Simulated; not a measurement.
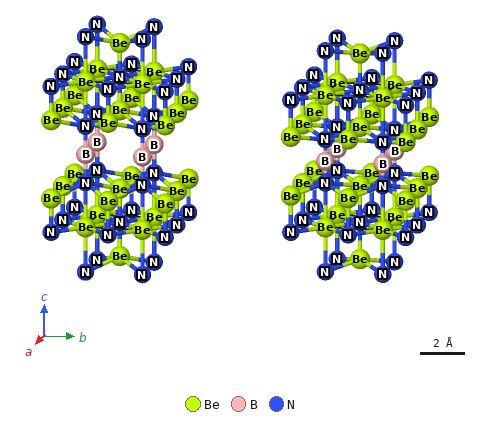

Two geometries of solid Be3BN3 (a generated structure, set up in P4/mmm) (coarse preliminary run), drawn at one scale. One is the start of a relaxation, the other its converged end. Style: ball-and-stick. Shown: the cell of the calculation, slightly off an axis.

Method: DFT PBE, scalar-relativistic, plane waves, PAW. Set-up: plane-wave cutoff 420 eV; k-point mesh 8 × 8 × 4; occupations gaussian; smearing width 0.1 eV; no spin polarisation; cell and atoms relaxed; force threshold 0.05 eV/Å; at most 80 steps.

Question: Which of the two is the end point?

Answer: The left one is the relaxed one. The energy falls by 10.149 eV per cell of the calculation in 6 accepted moves (8 points after the start). Largest force component: 40 eV/Å at the start, 0.005 eV/Å at the end. The pressure goes from 89.54 to 0.16 GPa. At 2 points the geometry stayed and the basis and grid were re-selected for the new cell (energy shift of 32.3 meV per cell of the calculation at most each time). The largest moves relative to the cell, 0.32 Å, are those of Be atoms. By element the largest moves are Be 0.32 Å, N 0.20 Å. B stays in place. Cell: a = b 2.723 → 2.705 Å (−0.7 %), c 6.302 → 6.946 Å (+10.2 %). Volume +8.7 %. Among the contacts that change: B–N 1.037 → 1.341 Å, Be–N 1.751 → 1.607 Å, Be–N 1.960 → 1.983 Å, Be–N 2.114 → 2.132 Å. Among the angles between lasting bonds that change: N–Be–N 158.6° → 149.3°, Be–N–Be 158.6° → 149.3°, Be–N–B 100.7° → 105.4°. The space group stays P4/mmm (No. 123).

Run time: the PBE cell relaxation behind this (7 atoms in its input) took 21 s (wall time) on one thread (processor not recorded). The program was a development build.
